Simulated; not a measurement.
# Na on Zr(0001): change of the work function, part 2 of 4

Wanted: Δφ(θ) for Na/Zr(0001), starting from the fcc site.

Plane-wave DFT, PBE, built-in PAW.

So far, work function, upper face (eV): step 2 (the clean slab) 4.17.

**3. The covered slab, k-mesh 4×4×1, coverage 0.111 ML**

System of this step: Na/Zr(0001). The cell holds 37 atoms: 36 Zr and 1 Na. Its edges and angles: a = 9.690 Å, b = 9.690 Å, c = 28.661 Å, α = 90.0°, β = 90.0°, γ = 60.0°. Vacuum lies along c.

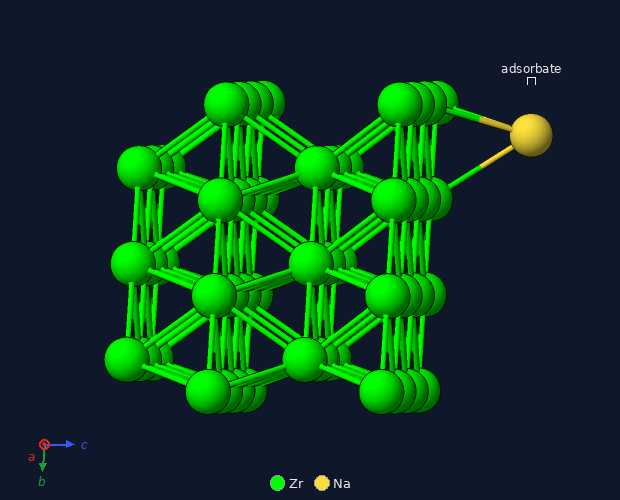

The cell of this step (zirconium green, sodium yellow). Some periodic images of atoms are drawn too.

The clean slab as it ended is repeated in the plane and the adsorbate is set on one face; the cell's size fixes the coverage, and the k-mesh shrinks with it to keep the sampling density about even. Adsorbate and upper layers relax, since the dipole depends on the height.

The input, input.yaml:

```yaml
crystal:
  lattice:
    - [9.69, 0.0, 0.0]
    - [4.845, 8.3917861626, 0.0]
    - [0.0, 0.0, 28.6609573184]
  atoms:
    - { symbol: Zr, position: [0.2222222222, 0.2222222222, 0.3140160288] }
    - { symbol: Zr, position: [0.0, 0.0, 0.4037790808] }
    - { symbol: Zr, position: [0.2222222222, 0.2222222222, 0.4970161616] }
    - { symbol: Zr, position: [0.0, 0.0, 0.5821373683] }
    - { symbol: Zr, position: [0.2222222222, 0.5555555556, 0.3140160288] }
    - { symbol: Zr, position: [0.0, 0.3333333333, 0.4037790808] }
    - { symbol: Zr, position: [0.2222222222, 0.5555555556, 0.4970161616] }
    - { symbol: Zr, position: [0.0, 0.3333333333, 0.5821373683] }
    - { symbol: Zr, position: [0.2222222222, 0.8888888889, 0.3140160288] }
    - { symbol: Zr, position: [0.0, 0.6666666667, 0.4037790808] }
    - { symbol: Zr, position: [0.2222222222, 0.8888888889, 0.4970161616] }
    - { symbol: Zr, position: [0.0, 0.6666666667, 0.5821373683] }
    - { symbol: Zr, position: [0.5555555556, 0.2222222222, 0.3140160288] }
    - { symbol: Zr, position: [0.3333333333, 0.0, 0.4037790808] }
    - { symbol: Zr, position: [0.5555555556, 0.2222222222, 0.4970161616] }
    - { symbol: Zr, position: [0.3333333333, 0.0, 0.5821373683] }
    - { symbol: Zr, position: [0.5555555556, 0.5555555556, 0.3140160288] }
    - { symbol: Zr, position: [0.3333333333, 0.3333333333, 0.4037790808] }
    - { symbol: Zr, position: [0.5555555556, 0.5555555556, 0.4970161616] }
    - { symbol: Zr, position: [0.3333333333, 0.3333333333, 0.5821373683] }
    - { symbol: Zr, position: [0.5555555556, 0.8888888889, 0.3140160288] }
    - { symbol: Zr, position: [0.3333333333, 0.6666666667, 0.4037790808] }
    - { symbol: Zr, position: [0.5555555556, 0.8888888889, 0.4970161616] }
    - { symbol: Zr, position: [0.3333333333, 0.6666666667, 0.5821373683] }
    - { symbol: Zr, position: [0.8888888889, 0.2222222222, 0.3140160288] }
    - { symbol: Zr, position: [0.6666666667, 0.0, 0.4037790808] }
    - { symbol: Zr, position: [0.8888888889, 0.2222222222, 0.4970161616] }
    - { symbol: Zr, position: [0.6666666667, 0.0, 0.5821373683] }
    - { symbol: Zr, position: [0.8888888889, 0.5555555556, 0.3140160288] }
    - { symbol: Zr, position: [0.6666666667, 0.3333333333, 0.4037790808] }
    - { symbol: Zr, position: [0.8888888889, 0.5555555556, 0.4970161616] }
    - { symbol: Zr, position: [0.6666666667, 0.3333333333, 0.5821373683] }
    - { symbol: Zr, position: [0.8888888889, 0.8888888889, 0.3140160288] }
    - { symbol: Zr, position: [0.6666666667, 0.6666666667, 0.4037790808] }
    - { symbol: Zr, position: [0.8888888889, 0.8888888889, 0.4970161616] }
    - { symbol: Zr, position: [0.6666666667, 0.6666666667, 0.5821373683] }
    - { symbol: Na, position: [0.1111111111, 0.1111111111, 0.6859839712] }
kpoints:
  mp_grid: { grid: [4, 4, 1] }
hamiltonian:
  xc: pbe
scf:
  occupations: { method: fermi_dirac, width: 0.1 }
  convergence: { dr2_threshold: 1.0e-08 }
efield:
  axis: 3
  dipole_correction: true
  ramp_position: 0.97
  ramp_width: 0.06
relax:
  f_tol: 0.02
  max_steps: 60
  constraints:
    - { sites: [0, 1, 4, 5, 8, 9, 12, 13, 16, 17, 20, 21, 24, 25, 28, 29, 32, 33] }
output:
  write_potential: true
  write_density: true
  volumetric_format: npy
```

Started as:

```
$ dft run input.yaml --threads 4 --pin off --max-ram 16384MiB --backend cpu --events-out ev --progress --plain --runs-dir out
```

Numbers of over 12 decimals in the logs are rounded to 6 here.

What it wrote:

```text
[...]
Crystal: 37 atoms, lattice volume = 2330.606 Å³
Basis set: ecut = 420 eV, 45539 PW (Γ), exchange–correlation on 144×144×384 points (8 copies of the dense FFT grid, shifted against one another)
Bands: 265, of which v1, the nominal top of the filled ones, is band 221 counted from 1 (220 counted from 0)
Symmetry: 6 space group operations
[...]
k-points: 4 of 16 (time reversal used)
[...]
SCF iter   1: F=—  HF=-152089.456471 eV  |F-HF|=—  |Δ(HF+E_count)|=         —  Δρ=4.37e-3  dr2=3.37e0  ethr=1.77e-3  p=0.582 e·Å  D=4.52e-2 V/Å  ΔV_dip=-1.29 eV  dr2_dipole=7.24e-2  V_vac-E_F(+/−)=2.82/4.12 eV  ⟨swp⟩=10.0  Hψ=4970  notcnv=0
[...]
SCF iter  11: F=-152089.346371 eV  HF=-152089.346371 eV  |F-HF|=2.53e-9  |Δ(HF+E_count)|=   3.98e-8  Δρ=1.95e-7  dr2=1.65e-9  ethr=2.27e-12  p=0.510 e·Å  D=3.96e-2 V/Å  ΔV_dip=-1.14 eV  dr2_dipole=3.25e-11  V_vac-E_F(+/−)=3.05/4.19 eV  ⟨swp⟩=12.5  Hψ=9394  notcnv=0
SCF 1 converged in 11 iterations: F = -152089.346371 eV  dr2 = 1.65e-9
[...]
relax step   1: F+E_penalty+E_count = -152089.34637097 eV  Δ(F+E_penalty+E_count) = +0.000e0 eV  max|allowed force component| = 1.301e-1 eV/Å  Δτ_max = 0.0000 Å  (11 SCF iters, accepted)
[...]
SCF iter   9: F=-152089.365402 eV  HF=-152089.365402 eV  |F-HF|=9.81e-9  |Δ(HF+E_count)|=   1.25e-7  Δρ=2.97e-7  dr2=7.01e-9  ethr=2.27e-12  p=0.490 e·Å  D=3.80e-2 V/Å  ΔV_dip=-1.09 eV  dr2_dipole=5.66e-10  V_vac-E_F(+/−)=3.10/4.19 eV  ⟨swp⟩=13.5  Hψ=8930  notcnv=0
SCF 2 converged in 9 iterations: F = -152089.365402 eV  dr2 = 7.01e-9
relax step   2: F+E_penalty+E_count = -152089.36540185 eV  Δ(F+E_penalty+E_count) = -1.903e-2 eV  max|allowed force component| = 1.018e-1 eV/Å  Δτ_max = 0.0597 Å  (9 SCF iters, accepted)
SCF iter   1: F=—  HF=-152089.375881 eV  |F-HF|=—  |Δ(HF+E_count)|=         —  Δρ=4.58e-4  dr2=4.05e-2  ethr=3.75e-5  p=0.490 e·Å  D=3.80e-2 V/Å  ΔV_dip=-1.09 eV  dr2_dipole=2.45e-4  V_vac-E_F(+/−)=3.10/4.19 eV  ⟨swp⟩=2.2  Hψ=1737  notcnv=0
[...]
SCF iter   8: F=-152089.372466 eV  HF=-152089.372466 eV  |F-HF|=1.57e-8  |Δ(HF+E_count)|=   2.50e-8  Δρ=2.85e-7  dr2=5.54e-9  ethr=2.27e-12  p=0.489 e·Å  D=3.79e-2 V/Å  ΔV_dip=-1.09 eV  dr2_dipole=7.51e-10  V_vac-E_F(+/−)=3.10/4.19 eV  ⟨swp⟩=12.2  Hψ=8231  notcnv=0
SCF 3 converged in 8 iterations: F = -152089.372466 eV  dr2 = 5.54e-9
relax step   3: F+E_penalty+E_count = -152089.37246557 eV  Δ(F+E_penalty+E_count) = -7.064e-3 eV  max|allowed force component| = 4.979e-2 eV/Å  Δτ_max = 0.0188 Å  (8 SCF iters, accepted)
SCF iter   1: F=—  HF=-152089.373711 eV  |F-HF|=—  |Δ(HF+E_count)|=         —  Δρ=1.70e-4  dr2=9.54e-3  ethr=2.80e-5  p=0.489 e·Å  D=3.79e-2 V/Å  ΔV_dip=-1.09 eV  dr2_dipole=2.08e-3  V_vac-E_F(+/−)=3.10/4.19 eV  ⟨swp⟩=2.0  Hψ=1506  notcnv=0
[...]
SCF iter   7: F=-152089.373422 eV  HF=-152089.373422 eV  |F-HF|=6.96e-9  |Δ(HF+E_count)|=   2.43e-8  Δρ=2.62e-7  dr2=3.63e-9  ethr=2.27e-12  p=0.482 e·Å  D=3.74e-2 V/Å  ΔV_dip=-1.07 eV  dr2_dipole=1.44e-12  V_vac-E_F(+/−)=3.12/4.19 eV  ⟨swp⟩=11.8  Hψ=8189  notcnv=0
SCF 4 converged in 7 iterations: F = -152089.373422 eV  dr2 = 3.63e-9
relax step   4: F+E_penalty+E_count = -152089.37342242 eV  Δ(F+E_penalty+E_count) = -9.569e-4 eV  max|allowed force component| = 1.216e-2 eV/Å  Δτ_max = 0.0222 Å  (7 SCF iters, accepted)
NSCF: frozen V_eff on 4 k-points
[...]
SCF converged after 7 iterations
Free energy (F): -152089.373422 eV
[...]
Internal energy: -152087.405029 eV  (E = F + TS)
E sigma→0 (E₀):  -152088.389225 eV
Entropy (-TS):   -1.968394 eV (-53.200 meV/atom)
Fermi energy:    2.851492 eV
Dipole field:    D = 0.037425 V/Å  (p = 0.482023 e·Å, saw-weighted, corrected)
Work function:   Φ+ = 3.1170 eV   Φ− = 4.1896 eV
[...]
--- Forces (eV/Å), atoms counted from 1 ---
  atom   1  Zr    -0.00940172    -0.00542809     0.43299113
  atom   2  Zr     0.00577917     0.00333660    -0.47404327
  atom   3  Zr    -0.00289180    -0.00166958    -0.00316059
  atom   4  Zr     0.00030098     0.00017377     0.00401664
  atom   5  Zr    -0.01017744     0.00587595     0.45299155
  atom   6  Zr     0.00000000    -0.00667321    -0.47404327
  atom   7  Zr    -0.00240351     0.00138767    -0.00025388
  atom   8  Zr     0.00000000    -0.00034754     0.00401664
  atom   9  Zr     0.00000000     0.01085617     0.43299113
  atom  10  Zr     0.03560521    -0.02055668    -0.42794387
  atom  11  Zr     0.00000000     0.00333916    -0.00316059
  atom  12  Zr    -0.00670837     0.00387308     0.00426834
  atom  13  Zr    -0.00000000    -0.01175190     0.45299155
  atom  14  Zr    -0.00577917     0.00333660    -0.47404327
  atom  15  Zr    -0.00000000    -0.00277533    -0.00025388
  atom  16  Zr    -0.00030098     0.00017377     0.00401664
  atom  17  Zr     0.01017744     0.00587595     0.45299155
  atom  18  Zr     0.01620882     0.00935817    -0.42861524
  atom  19  Zr     0.00240351     0.00138767    -0.00025388
  atom  20  Zr    -0.00514888    -0.00297271     0.00146413
  atom  21  Zr    -0.00273821     0.00158091     0.44562829
  atom  22  Zr     0.00000000    -0.01871633    -0.42861524
  atom  23  Zr    -0.00281305     0.00162411    -0.00327907
  atom  24  Zr     0.00000000     0.00594542     0.00146413
  atom  25  Zr     0.00940172    -0.00542809     0.43299113
  atom  26  Zr     0.00000000     0.04111336    -0.42794387
  atom  27  Zr     0.00289180    -0.00166958    -0.00316059
  atom  28  Zr     0.00000000    -0.00774616     0.00426834
  atom  29  Zr     0.00000000    -0.00316181     0.44562829
  atom  30  Zr    -0.01620882     0.00935817    -0.42861524
  atom  31  Zr    -0.00000000    -0.00324823    -0.00327907
  atom  32  Zr     0.00514888    -0.00297271     0.00146413
  atom  33  Zr     0.00273821     0.00158091     0.44562829
  atom  34  Zr    -0.03560521    -0.02055668    -0.42794387
  atom  35  Zr     0.00281305     0.00162411    -0.00327907
  atom  36  Zr     0.00670837     0.00387308     0.00426834
  atom  37  Na     0.00000000     0.00000000    -0.01216114
  max |Σ_I F_I| component: 3.14e-5 eV/Å
--- Band table (eV) ---
  k-point 0: bands = [... 217 lower, 2.9040, 2.9194, 2.9194, 2.9587, 2.9744, 2.9810, 2.9897, 2.9897, ... 40 higher]
  k-point 1: bands = [... 217 lower, 2.7537, 2.7631, 2.8354, 2.8364, 2.8460, 2.9129, 3.0342, 3.0428, ... 40 higher]
  k-point 2: bands = [... 217 lower, 2.7363, 2.7487, 2.8651, 2.8847, 2.8884, 2.8915, 2.9176, 2.9382, ... 40 higher]
  k-point 3: bands = [... 217 lower, 2.7029, 2.7793, 2.7968, 2.8170, 2.8408, 2.8853, 2.8970, 2.9060, ... 40 higher]
--- Relaxed structure (4 steps of the walk, 4 accepted, 0 SCFs on fresh bases) ---
  F+E_penalty+E_count = -152089.37342242 eV   max|allowed force component| = 1.216e-2 eV/Å
  atoms:
    - { symbol: Zr, position: [0.222222, 0.222222, 0.314016] }
    - { symbol: Zr, position: [1.1111101403313755e-11, 1.1111101403313757e-11, 0.403779] }
    - { symbol: Zr, position: [0.223129, 0.223129, 0.496067] }
    - { symbol: Zr, position: [-4.332898925676267e-5, -4.332898925676268e-5, 0.580767] }
    - { symbol: Zr, position: [0.222222, 0.555556, 0.314016] }
    - { symbol: Zr, position: [1.1111084274872951e-11, 0.333333, 0.403779] }
    - { symbol: Zr, position: [0.221849, 0.555742, 0.497951] }
    - { symbol: Zr, position: [-4.332898925676898e-5, 0.333420, 0.580767] }
    - { symbol: Zr, position: [0.222222, 0.888889, 0.314016] }
    - { symbol: Zr, position: [-2.2222335083199596e-11, 0.666667, 0.403779] }
    - { symbol: Zr, position: [0.223129, 0.887074, 0.496067] }
    - { symbol: Zr, position: [-0.00124022, 0.667287, 0.583211] }
    - { symbol: Zr, position: [0.555556, 0.222222, 0.314016] }
    - { symbol: Zr, position: [0.333333, 1.1111101403313757e-11, 0.403779] }
    - { symbol: Zr, position: [0.555742, 0.221849, 0.497951] }
    - { symbol: Zr, position: [0.333420, -4.332898925676268e-5, 0.580767] }
    - { symbol: Zr, position: [0.555556, 0.555556, 0.314016] }
    - { symbol: Zr, position: [0.333333, 0.333333, 0.403779] }
    - { symbol: Zr, position: [0.555742, 0.555742, 0.497951] }
    - { symbol: Zr, position: [0.332349, 0.332349, 0.583445] }
    - { symbol: Zr, position: [0.555556, 0.888889, 0.314016] }
    - { symbol: Zr, position: [0.333333, 0.666667, 0.403779] }
    - { symbol: Zr, position: [0.558383, 0.887475, 0.496327] }
    - { symbol: Zr, position: [0.332349, 0.668635, 0.583445] }
    - { symbol: Zr, position: [0.888889, 0.222222, 0.314016] }
    - { symbol: Zr, position: [0.666667, -2.222223468803194e-11, 0.403779] }
    - { symbol: Zr, position: [0.887074, 0.223129, 0.496067] }
    - { symbol: Zr, position: [0.667287, -0.00124022, 0.583211] }
    - { symbol: Zr, position: [0.888889, 0.555556, 0.314016] }
    - { symbol: Zr, position: [0.666667, 0.333333, 0.403779] }
    - { symbol: Zr, position: [0.887475, 0.558383, 0.496327] }
    - { symbol: Zr, position: [0.668635, 0.332349, 0.583445] }
    - { symbol: Zr, position: [0.888889, 0.888889, 0.314016] }
    - { symbol: Zr, position: [0.666667, 0.666667, 0.403779] }
    - { symbol: Zr, position: [0.887475, 0.887475, 0.496327] }
    - { symbol: Zr, position: [0.667287, 0.667287, 0.583211] }
    - { symbol: Na, position: [0.111111, 0.111111, 0.682806] }
```

Run time: 9 min. Hardware: 4 threads of Arm Neoverse V1, shared host; peak memory 9.9 GiB.

Step by step:

```tsv
step	energy less that of the first step (eV)	largest force component (eV/Å)
1	0.0000	0.1301
2	-0.0190	0.1018
3	-0.0261	0.0498
4	-0.0271	0.0122
```

The run keeps the 6 symmetry operations that it works with, so distortions that break them were not tested.

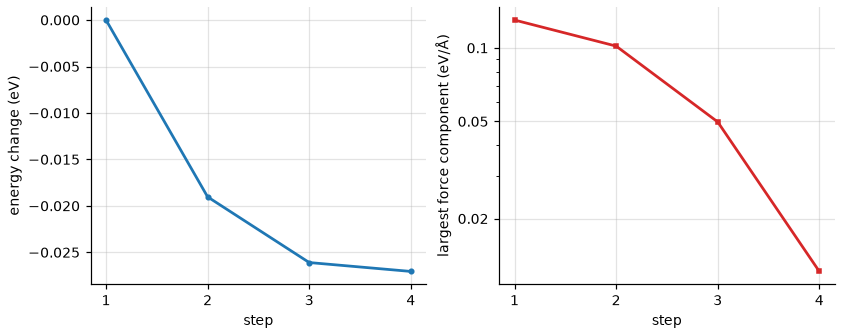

Energy and largest force along the relaxation.

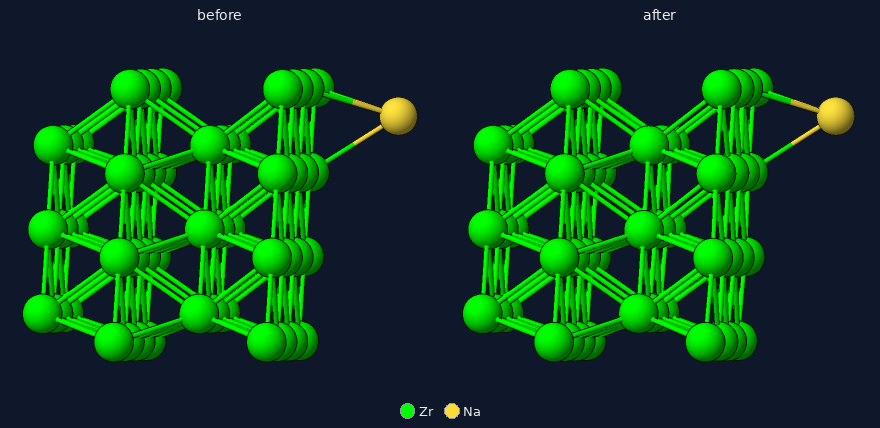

Before and after, at one scale.

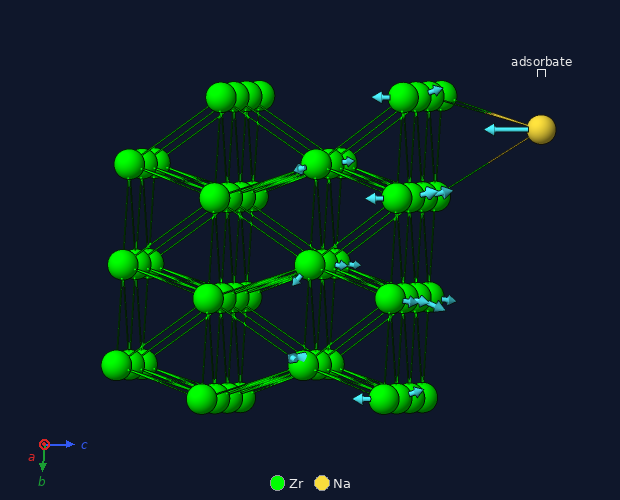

Displacements in the relaxation, exaggerated; the longest in the cell stands for 0.09 Å. Some periodic images of atoms are drawn too.

The atoms that moved most (Å):

```tsv
atom	dx	dy	dz	length
Na37	0.000	0.000	-0.091	0.091
Zr20	-0.014	-0.008	0.037	0.041
Zr24	0.000	0.017	0.037	0.041
Zr32	0.014	-0.008	0.037	0.041
Zr4	-0.001	0.000	-0.039	0.039
Zr16	0.001	0.000	-0.039	0.039
Zr8	0.000	0.001	-0.039	0.039
Zr12	-0.009	0.005	0.031	0.032
```

Final coordinates:

```cif
data_structure
_symmetry_space_group_name_H-M 'P 1'
_symmetry_Int_Tables_number 1
_cell_length_a 9.6900
_cell_length_b 9.6900
_cell_length_c 28.6610
_cell_angle_alpha 90.000
_cell_angle_beta 90.000
_cell_angle_gamma 60.000
_cell_volume 2330.61
loop_
_atom_site_label
_atom_site_type_symbol
_atom_site_fract_x
_atom_site_fract_y
_atom_site_fract_z
_atom_site_occupancy
Zr1 Zr 0.22222 0.22222 0.31402 1
Zr2 Zr 0.00000 0.00000 0.40378 1
Zr3 Zr 0.22313 0.22313 0.49607 1
Zr4 Zr 0.99996 0.99996 0.58077 1
Zr5 Zr 0.22222 0.55556 0.31402 1
Zr6 Zr 0.00000 0.33333 0.40378 1
Zr7 Zr 0.22185 0.55574 0.49795 1
Zr8 Zr 0.99996 0.33342 0.58077 1
Zr9 Zr 0.22222 0.88889 0.31402 1
Zr10 Zr 0.00000 0.66667 0.40378 1
Zr11 Zr 0.22313 0.88707 0.49607 1
Zr12 Zr 0.99876 0.66729 0.58321 1
Zr13 Zr 0.55556 0.22222 0.31402 1
Zr14 Zr 0.33333 0.00000 0.40378 1
Zr15 Zr 0.55574 0.22185 0.49795 1
Zr16 Zr 0.33342 0.99996 0.58077 1
Zr17 Zr 0.55556 0.55556 0.31402 1
Zr18 Zr 0.33333 0.33333 0.40378 1
Zr19 Zr 0.55574 0.55574 0.49795 1
Zr20 Zr 0.33235 0.33235 0.58344 1
Zr21 Zr 0.55556 0.88889 0.31402 1
Zr22 Zr 0.33333 0.66667 0.40378 1
Zr23 Zr 0.55838 0.88748 0.49633 1
Zr24 Zr 0.33235 0.66863 0.58344 1
Zr25 Zr 0.88889 0.22222 0.31402 1
Zr26 Zr 0.66667 0.00000 0.40378 1
Zr27 Zr 0.88707 0.22313 0.49607 1
Zr28 Zr 0.66729 0.99876 0.58321 1
Zr29 Zr 0.88889 0.55556 0.31402 1
Zr30 Zr 0.66667 0.33333 0.40378 1
Zr31 Zr 0.88748 0.55838 0.49633 1
Zr32 Zr 0.66863 0.33235 0.58344 1
Zr33 Zr 0.88889 0.88889 0.31402 1
Zr34 Zr 0.66667 0.66667 0.40378 1
Zr35 Zr 0.88748 0.88748 0.49633 1
Zr36 Zr 0.66729 0.66729 0.58321 1
Na37 Na 0.11111 0.11111 0.68281 1
```

This step gave:

| Quantity | Value |
| --- | --- |
| energy at zero smearing | -152088.3892 eV |
| work function, upper face | 3.117 eV |
| work function, lower face | 4.190 eV |
| dipole along the normal | 0.4820 e·Å |
| step between the vacuum levels | -1.073 eV |

Running mean over 2.573 Å of the planar mean; the ramp of the sawtooth is left out. The electron's electrostatic potential energy less the Fermi level by z:

```tsv
z (Å)	electron's electrostatic potential energy less the Fermi level (eV)
5.0	4.16
7.5	-0.998
10.0	-8.32
12.5	-7.82
15.0	-8.94
17.5	-6.41
20.0	2.82
22.5	3.11
25.0	3.12
```

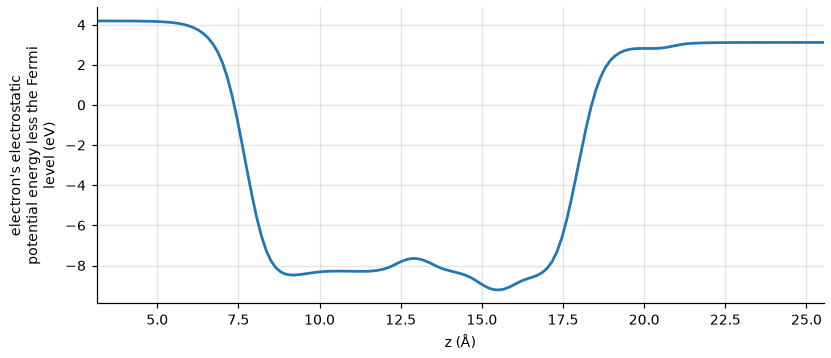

Electron's electrostatic potential energy less the Fermi level against z.

The relaxation took 4 steps and lowered the energy by 0.027 eV; the largest force on the free atoms ends at 0.012 eV/Å.

The covered face has 3.12 eV, -1.05 eV against the clean one; the bare back face has moved by +0.01 eV, a measure of how thin the slab is.

[end of part 2 of 4]

[Logs are printed without paths, hosts, clocks, repeated set-up lines and the standing remarks that a program may print on its own settings, such as how far it seeks lower states.]

[Hosts, paths, dates, database ids (printed as entryN), source tags and the programs' standing remarks are cut or masked in the printed files.]

[Maps of the electrostatic potential energy from the program leave out the sawtooth potential of an applied field or a dipole correction, so their vacuum need not be flat; planar profiles and work functions include it.]
